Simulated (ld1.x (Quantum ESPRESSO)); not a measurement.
# Ti: generating and testing a TM potential, part 2 of 2

Do these settings give a usable potential? It is generated, then checked for transferability, scattering, ghosts and hardness.

ld1.x (Quantum ESPRESSO) 7.5; PBEsol, scalar-relativistic. Step numbers count through all parts.

## Step 3: Transferability test

Ti.test.in reads:

```
 &input
   title='Ti', zed=22., rel=1, dft='PBESOL', iswitch=2,
   config='[Ar] 3d2 4s2 4p0'
 /
 &test
   file_pseudo='Ti.UPF', nconf=8,
   configts(1)='3p6 3d2 4s2 4p0',
   configts(2)='3p6 3d2 4s1 4p0',
   configts(3)='3p6 3d2 4s0 4p0',
   configts(4)='3p6 3d1 4s0 4p0',
   configts(5)='3p6 3d2 4s0 4p1',
   configts(6)='3p6 3d2 4s1.5 4p0',
   configts(7)='3p5 3d2 4s2 4p0',
   configts(8)='3p6 3d2 4s1 4p1'
 /
```

The run is started by

```
$ ld1.x < Ti.test.in > Ti.test.out
```

Ti.test.out, the pseudopotential blocks, each with the warnings that came before it:

```text
     ---------------------- Testing the pseudopotential ----------------------

     Ti
     scalar relativistic calculation

     atomic number is 22.00   valence charge is 10.00
     dft =PBESOL   lsd =0 sic =0 latt =0  beta=0.20 tr2=1.0E-14
     mesh =1177 r(mesh) = 100.37945 xmin = -7.00 dx = 0.01250

     n l     nl             e AE (Ry)        e PS (Ry)    De AE-PS (Ry)
     2 1     3P   1( 6.00)       -2.84991       -2.84992        0.00001
     3 2     3D   1( 2.00)       -0.31423       -0.31423       -0.00000
     1 0     4S   1( 2.00)       -0.32905       -0.32905        0.00000
     3 1     4P   1( 0.00)       -0.10650       -0.10516       -0.00134

     eps = 8.5E-15  iter = 19

     Etot =   -1705.199513 Ry,    -852.599756 Ha,  -23200.421284 eV
     Etotps =   -97.181598 Ry,     -48.590799 Ha,   -1322.223003 eV

     Ekin =      42.387686 Ry,      21.193843 Ha,     576.713850 eV
     Encl =    -182.427068 Ry,     -91.213534 Ha,   -2482.046709 eV
     Ehrt =      59.830410 Ry,      29.915205 Ha,     814.034203 eV
     Ecxc =     -34.064014 Ry,     -17.032007 Ha,    -463.464521 eV
     (Ecc =     -21.171456 Ry,     -10.585728 Ha,    -288.052338 eV)
     Epseu=      17.091388 Ry,       8.545694 Ha,     232.540174 eV

     ---------------------- End of pseudopotential test ----------------------

     ---------------------- Testing the pseudopotential ----------------------

     Ti
     scalar relativistic calculation

     atomic number is 22.00   valence charge is 10.00
     dft =PBESOL   lsd =0 sic =0 latt =0  beta=0.20 tr2=1.0E-14
     mesh =1177 r(mesh) = 100.37945 xmin = -7.00 dx = 0.01250

     n l     nl             e AE (Ry)        e PS (Ry)    De AE-PS (Ry)
     2 1     3P   1( 6.00)       -3.38641       -3.37932       -0.00709  !
     3 2     3D   1( 2.00)       -0.83681       -0.83233       -0.00448
     1 0     4S   1( 1.00)       -0.76073       -0.76124        0.00051
     3 1     4P   1( 0.00)       -0.48378       -0.48087       -0.00291

     eps = 4.4E-15  iter = 16

     Etot =   -1704.658649 Ry,    -852.329325 Ha,  -23193.062458 eV
     Etotps =   -96.640530 Ry,     -48.320265 Ha,   -1314.861389 eV
     dEtot_ae =       0.540864 Ry
     dEtot_ps =       0.541069 Ry,   Delta E=      -0.000205 Ry

     Ekin =      42.767636 Ry,      21.383818 Ha,     581.883332 eV
     Encl =    -177.353322 Ry,     -88.676661 Ha,   -2413.014874 eV
     Ehrt =      54.872807 Ry,      27.436403 Ha,     746.582570 eV
     Ecxc =     -33.768185 Ry,     -16.884093 Ha,    -459.439568 eV
     (Ecc =     -21.171456 Ry,     -10.585728 Ha,    -288.052338 eV)
     Epseu=      16.840535 Ry,       8.420268 Ha,     229.127151 eV

     ---------------------- End of pseudopotential test ----------------------

     ---------------------- Testing the pseudopotential ----------------------

     Ti
     scalar relativistic calculation

     atomic number is 22.00   valence charge is 10.00
     dft =PBESOL   lsd =0 sic =0 latt =0  beta=0.20 tr2=1.0E-14
     mesh =1177 r(mesh) = 100.37945 xmin = -7.00 dx = 0.01250

     n l     nl             e AE (Ry)        e PS (Ry)    De AE-PS (Ry)
     2 1     3P   1( 6.00)       -4.01591       -4.00162       -0.01429  !
     3 2     3D   1( 2.00)       -1.44228       -1.43366       -0.00862  !
     1 0     4S   1( 0.00)       -1.22415       -1.22881        0.00467
     3 1     4P   1( 0.00)       -0.89555       -0.89217       -0.00338

     eps = 7.1E-16  iter = 12

     Etot =   -1703.668568 Ry,    -851.834284 Ha,  -23179.591725 eV
     Etotps =   -95.648403 Ry,     -47.824202 Ha,   -1301.362824 eV
     dEtot_ae =       1.530944 Ry
     dEtot_ps =       1.533195 Ry,   Delta E=      -0.002251 Ry

     Ekin =      43.265401 Ry,      21.632701 Ha,     588.655775 eV
     Encl =    -171.430593 Ry,     -85.715296 Ha,   -2332.432040 eV
     Ehrt =      49.608225 Ry,      24.804112 Ha,     674.954284 eV
     Ecxc =     -33.478593 Ry,     -16.739296 Ha,    -455.499460 eV
     (Ecc =     -21.171456 Ry,     -10.585728 Ha,    -288.052338 eV)
     Epseu=      16.387156 Ry,       8.193578 Ha,     222.958618 eV

     ---------------------- End of pseudopotential test ----------------------

     Warning: n=1, l=0 expected 0 nodes, found 1
     ---------------------- Testing the pseudopotential ----------------------

     Ti
     scalar relativistic calculation

     atomic number is 22.00   valence charge is 10.00
     dft =PBESOL   lsd =0 sic =0 latt =0  beta=0.20 tr2=1.0E-14
     mesh =1177 r(mesh) = 100.37945 xmin = -7.00 dx = 0.01250

     n l     nl             e AE (Ry)        e PS (Ry)    De AE-PS (Ry)
     2 1     3P   1( 6.00)       -5.20441       -5.19847       -0.00594  !
     3 2     3D   1( 1.00)       -2.54634       -2.53887       -0.00748  !
     1 0     4S   1( 0.00)       -1.92319       -1.92319        0.00000
     3 1     4P   1( 0.00)       -1.51809       -1.51190       -0.00619  !

     eps = 1.8E-16  iter =  9

     Etot =   -1701.691723 Ry,    -850.845862 Ha,  -23152.695376 eV
     Etotps =   -93.679847 Ry,     -46.839923 Ha,   -1274.579244 eV
     dEtot_ae =       3.507790 Ry
     dEtot_ps =       3.501752 Ry,   Delta E=       0.006038 Ry

     Ekin =      38.542500 Ry,      19.271250 Ha,     524.397422 eV
     Encl =    -157.612284 Ry,     -78.806142 Ha,   -2144.424366 eV
     Ehrt =      40.516246 Ry,      20.258123 Ha,     551.251615 eV
     Ecxc =     -32.409499 Ry,     -16.204750 Ha,    -440.953699 eV
     (Ecc =     -21.171456 Ry,     -10.585728 Ha,    -288.052338 eV)
     Epseu=      17.283190 Ry,       8.641595 Ha,     235.149784 eV

     ---------------------- End of pseudopotential test ----------------------

     ---------------------- Testing the pseudopotential ----------------------

     Ti
     scalar relativistic calculation

     atomic number is 22.00   valence charge is 10.00
     dft =PBESOL   lsd =0 sic =0 latt =0  beta=0.20 tr2=1.0E-14
     mesh =1177 r(mesh) = 100.37945 xmin = -7.00 dx = 0.01250

     n l     nl             e AE (Ry)        e PS (Ry)    De AE-PS (Ry)
     2 1     3P   1( 6.00)       -3.47607       -3.46477       -0.01130  !
     3 2     3D   1( 2.00)       -0.91718       -0.91138       -0.00580  !
     1 0     4S   1( 0.00)       -0.80823       -0.81197        0.00374
     3 1     4P   1( 1.00)       -0.52981       -0.52859       -0.00122

     eps = 7.5E-15  iter = 23

     Etot =   -1704.380907 Ry,    -852.190453 Ha,  -23189.283581 eV
     Etotps =   -96.358614 Ry,     -48.179307 Ha,   -1311.025737 eV
     dEtot_ae =       0.818606 Ry
     dEtot_ps =       0.822984 Ry,   Delta E=      -0.004378 Ry

     Ekin =      43.484263 Ry,      21.742132 Ha,     591.633545 eV
     Encl =    -176.826295 Ry,     -88.413147 Ha,   -2405.844299 eV
     Ehrt =      54.130339 Ry,      27.065169 Ha,     736.480775 eV
     Ecxc =     -33.722636 Ry,     -16.861318 Ha,    -458.819834 eV
     (Ecc =     -21.171456 Ry,     -10.585728 Ha,    -288.052338 eV)
     Epseu=      16.575714 Ry,       8.287857 Ha,     225.524076 eV

     ---------------------- End of pseudopotential test ----------------------

     ---------------------- Testing the pseudopotential ----------------------

     Ti
     scalar relativistic calculation

     atomic number is 22.00   valence charge is 10.00
     dft =PBESOL   lsd =0 sic =0 latt =0  beta=0.20 tr2=1.0E-14
     mesh =1177 r(mesh) = 100.37945 xmin = -7.00 dx = 0.01250

     n l     nl             e AE (Ry)        e PS (Ry)    De AE-PS (Ry)
     2 1     3P   1( 6.00)       -3.10513       -3.10197       -0.00316
     3 2     3D   1( 2.00)       -0.56371       -0.56172       -0.00198
     1 0     4S   1( 1.50)       -0.53891       -0.53903        0.00012
     3 1     4P   1( 0.00)       -0.28794       -0.28586       -0.00208

     eps = 9.1E-15  iter = 19

     Etot =   -1704.983158 Ry,    -852.491579 Ha,  -23197.477625 eV
     Etotps =   -96.965199 Ry,     -48.482600 Ha,   -1319.278741 eV
     dEtot_ae =       0.216355 Ry
     dEtot_ps =       0.216399 Ry,   Delta E=      -0.000044 Ry

     Ekin =      42.567739 Ry,      21.283869 Ha,     579.163588 eV
     Encl =    -180.007372 Ry,     -90.003686 Ha,   -2449.125068 eV
     Ehrt =      57.407297 Ry,      28.703648 Ha,     781.066062 eV
     Ecxc =     -33.918650 Ry,     -16.959325 Ha,    -461.486744 eV
     (Ecc =     -21.171456 Ry,     -10.585728 Ha,    -288.052338 eV)
     Epseu=      16.985788 Ry,       8.492894 Ha,     231.103421 eV

     ---------------------- End of pseudopotential test ----------------------

     BEWARE! Errors in PS-KS equations
     Warning: n=2, l=1 expected 0 nodes, found 1
     Warning: n=3, l=1 expected 1 nodes, found 2
     Warning: n=3, l=2 expected 0 nodes, found 1
     ---------------------- Testing the pseudopotential ----------------------

     Ti
     scalar relativistic calculation

     atomic number is 22.00   valence charge is 10.00
     dft =PBESOL   lsd =0 sic =0 latt =0  beta=0.20 tr2=1.0E-14
     mesh =1177 r(mesh) = 100.37945 xmin = -7.00 dx = 0.01250

     n l     nl             e AE (Ry)        e PS (Ry)    De AE-PS (Ry)
     2 1     3P   1( 5.00)       -3.87574       -8.12619        4.25045  !
     3 2     3D   1( 2.00)       -1.24094       -1.59436        0.35342  !
     1 0     4S   1( 2.00)       -0.89220       -1.00178        0.10958  !
     3 1     4P   1( 0.00)       -0.57506       -0.57506        0.00000

     eps = 9.5E-15  iter = 26

     Etot =   -1701.857389 Ry,    -850.928695 Ha,  -23154.949376 eV
     Etotps =   -88.360880 Ry,     -44.180440 Ha,   -1202.211024 eV
     dEtot_ae =       3.342124 Ry
     dEtot_ps =       8.820718 Ry,   Delta E=      -5.478594 Ry

     Ekin =      22.906425 Ry,      11.453213 Ha,     311.657791 eV
     Encl =    -120.880409 Ry,     -60.440204 Ha,   -1644.661744 eV
     Ehrt =      22.462439 Ry,      11.231220 Ha,     305.617052 eV
     Ecxc =     -29.519421 Ry,     -14.759710 Ha,    -401.632177 eV
     (Ecc =     -21.171456 Ry,     -10.585728 Ha,    -288.052338 eV)
     Epseu=      16.670085 Ry,       8.335042 Ha,     226.808054 eV

     ---------------------- End of pseudopotential test ----------------------

     ---------------------- Testing the pseudopotential ----------------------

     Ti
     scalar relativistic calculation

     atomic number is 22.00   valence charge is 10.00
     dft =PBESOL   lsd =0 sic =0 latt =0  beta=0.20 tr2=1.0E-14
     mesh =1177 r(mesh) = 100.37945 xmin = -7.00 dx = 0.01250

     n l     nl             e AE (Ry)        e PS (Ry)    De AE-PS (Ry)
     2 1     3P   1( 6.00)       -2.94812       -2.94323       -0.00489
     3 2     3D   1( 2.00)       -0.40399       -0.40182       -0.00217
     1 0     4S   1( 1.00)       -0.38425       -0.38591        0.00166
     3 1     4P   1( 1.00)       -0.15232       -0.15156       -0.00076

     eps = 4.1E-15  iter = 23

     Etot =   -1704.972208 Ry,    -852.486104 Ha,  -23197.328646 eV
     Etotps =   -96.952423 Ry,     -48.476212 Ha,   -1319.104916 eV
     dEtot_ae =       0.227305 Ry
     dEtot_ps =       0.229175 Ry,   Delta E=      -0.001871 Ry

     Ekin =      42.951862 Ry,      21.475931 Ha,     584.389852 eV
     Encl =    -181.751289 Ry,     -90.875644 Ha,   -2472.852258 eV
     Ehrt =      58.961852 Ry,      29.480926 Ha,     802.216864 eV
     Ecxc =     -34.006900 Ry,     -17.003450 Ha,    -462.687445 eV
     (Ecc =     -21.171456 Ry,     -10.585728 Ha,    -288.052338 eV)
     Epseu=      16.892052 Ry,       8.446026 Ha,     229.828071 eV

     ---------------------- End of pseudopotential test ----------------------
```

1 test gave no usable energy difference (3p5 3d2 4s2 4p0).

Excitation and ionisation energies from 3p6 3d2 4s2 4p0, with the error of the potential. A star marks tests that logged a warning. The frozen-core shift comes from a second all-electron run, not shown, with the core orbitals held at their reference shape; it is that run's ΔE less the relaxed one.

```csv
valence configuration,charge,ΔE all-electron (eV),error AE − PS (meV),frozen-core shift (meV)
3p6 3d2 4s1 4p0,+1,7.359,-2.8,+0.7
3p6 3d2 4s0 4p0,+2,20.830,-31,+2.6
3p6 3d1 4s0 4p0 *,+3,47.726,+82,+71
3p6 3d2 4s0 4p1,+1,11.138,-60,+1.2
3p6 3d2 4s1.5 4p0,+0.5,2.944,-0.6,+0.3
3p6 3d2 4s1 4p1,0,3.093,-25,+0.3
```

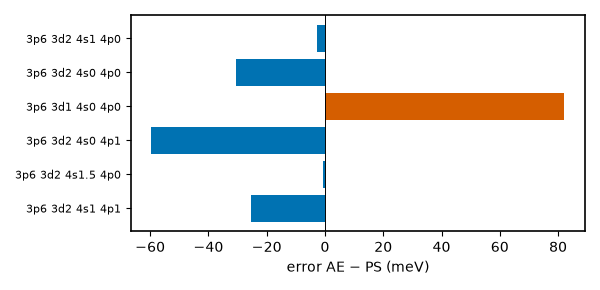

Error of the potential in each test configuration.

## Step 4: Does it scatter like the atom?

Taken from the files of the generation run. The phase is arctan(r·u′/u) with u = r·R, unwrapped, with energies in Ry. A pole is an energy at which the radial function vanishes at the test radius. The pseudo phase is shifted by a multiple of π to meet the all-electron one at the reference energy. Levels narrower than the energy grid can be missing from the poles. The last column is the largest difference on the grid between −1 and +1 Ry.

| channel | radius (bohr) | reference (Ry) | poles AE | poles PS | window around the reference with phases within 0.05 rad (Ry) | largest difference near zero (rad) |
| --- | --- | --- | --- | --- | --- | --- |
| s | 3.05 | -0.33 | -4.59, 1.18 | 0.94, 2.73 | -4.6 to 1.0 | 0.049 |
| p | 3.05 | -2.85 | -2.83, 1.94 | -2.83, 1.97 | below 4.2 | 0.032 |
| d | 3.05 | -0.31 | -0.16, 3.21 | -0.16, 3.33 | below 1.1 | 0.028 |

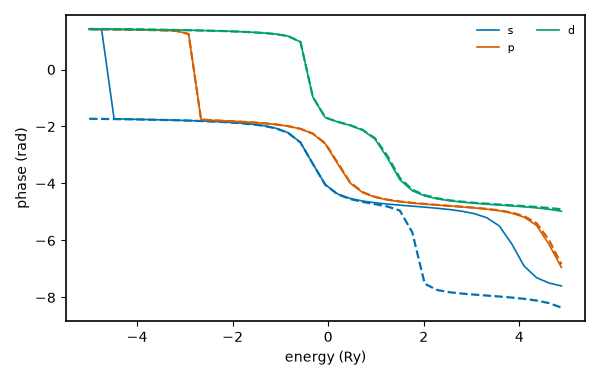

Phases by channel: all-electron solid, pseudo dashed.

## Step 5: Plane-wave convergence, by spherical Bessel functions

A separate test, outside the generator: the pseudo-atom's Hamiltonian at the reference potential is diagonalised in spherical Bessel functions j_l(qr) that vanish at 20 bohr, with q² up to the cutoff.

All-electron valence levels (Ry): 4s -0.3291, 3p -2.8499, 4p -0.1065, 3d -0.3142. The lowest levels of each channel (Ry) by cutoff; the last column sums, over occupied levels, occupation times the distance from the level at 400 Ry. A positive value at high cutoff is not a bound level.

| cutoff (Ry) | s #1 | s #2 | p #1 | p #2 | d #1 | f #1 | Σ f·Δε (mRy) |
| --- | --- | --- | --- | --- | --- | --- | --- |
| 8 | -5.2468 | -0.3271 | -1.6390 | -0.0488 | 0.0372 | 0.1051 | 7972.2 |
| 12 | -8.5958 | -0.3286 | -2.1890 | -0.0733 | 0.0335 | 0.1051 | 4662.0 |
| 18 | -11.3264 | -0.3290 | -2.6259 | -0.0934 | 0.0247 | 0.1051 | 2021.7 |
| 25 | -12.5476 | -0.3290 | -2.7998 | -0.1020 | 0.0064 | 0.1051 | 941.8 |
| 35 | -13.4910 | -0.3291 | -2.8458 | -0.1046 | -0.0763 | 0.1051 | 500.5 |
| 45 | -13.8129 | -0.3291 | -2.8495 | -0.1050 | -0.1835 | 0.1051 | 263.7 |
| 55 | -13.9157 | -0.3291 | -2.8496 | -0.1051 | -0.2646 | 0.1051 | 100.9 |
| 70 | -13.9357 | -0.3291 | -2.8498 | -0.1051 | -0.3054 | 0.1051 | 18.6 |
| 80 | -13.9361 | -0.3291 | -2.8499 | -0.1051 | -0.3115 | 0.1051 | 5.9 |
| 90 | -13.9364 | -0.3291 | -2.8499 | -0.1051 | -0.3138 | 0.1051 | 0.9 |
| 110 | -13.9378 | -0.3291 | -2.8499 | -0.1051 | -0.3141 | 0.1051 | 0.2 |
| 400 | -13.9390 | -0.3291 | -2.8499 | -0.1051 | -0.3142 | 0.1051 | 0.0 |

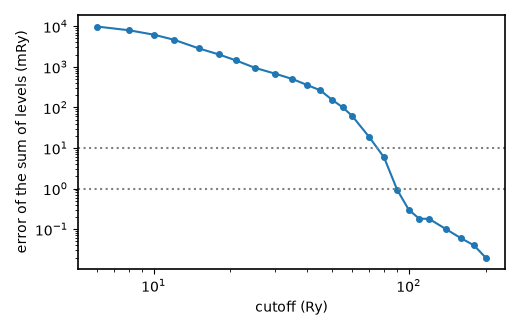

Occupation-weighted error of the valence levels against the cutoff; the dotted lines mark 10 and 1 mRy.

The sum stays within 10 mRy from 80 Ry and within 1 mRy from 90 Ry. The sum leaves out empty levels, which can need more. Ghost test: ghost state, bound below the all-electron valence or empty levels of the same l: s at -189.6 eV.

## Step 6: Outcome

This closing draws on all 2 parts.

| quantity | value |
| --- | --- |
| cutoffs for 10 and 1 mRy, occupied levels | 80 Ry and 90 Ry |
| bound ghosts | s at -189.65 eV |
| largest test error (AE − PS) | +82 meV, for 3p6 3d1 4s0 4p0 (one of 2 tests with a warning) (1 test unsolved) |
| largest phase difference near zero energy, channels read | 0.049 rad |

It has a bound ghost (s), a state that the atom doesn't have, and that rules the file out. The worst unpolarised test, 3p6 3d1 4s0 4p0, is off by 82 meV on 47.7 eV; by total energies transferability rates as fair where solved. That test lies far up in energy; among those under 40 eV, nearer to bonding, the largest error is 60 meV. Of the tests 1 gave no usable energy difference, which is a warning in itself. The potential is hard: the looser tolerance needs 80 Ry. The slowest occupied level is 3d: taken alone it needs 90 Ry to come within 1 mRy, against 45 Ry for 3p. Near zero energy the largest phase difference among the channels read is 0.05 rad, in the s channel. These are tests on the free atom; a crystal test is still owed.

Time and hardware: the calculation behind this took 2 s (wall time) on one thread (processor not recorded).
